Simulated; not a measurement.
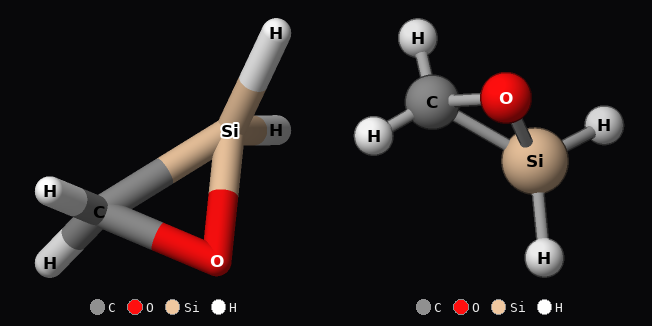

Simulated data, not a measurement (program: the program).

Two views of one molecule.

Question: Give the formula.

Answer: CH4OSi, 7 atoms: 1 carbon, 4 hydrogen, 1 oxygen and 1 silicon.

Question: Write the SMILES.

Answer: C1O[SiH2]1

Run time: the PBE0-D4/def2-TZVP relaxation behind this (7 atoms in its input) took 13 s of wall time on 2 threads of Arm Neoverse V1. The host was shared, and the program was a development build.
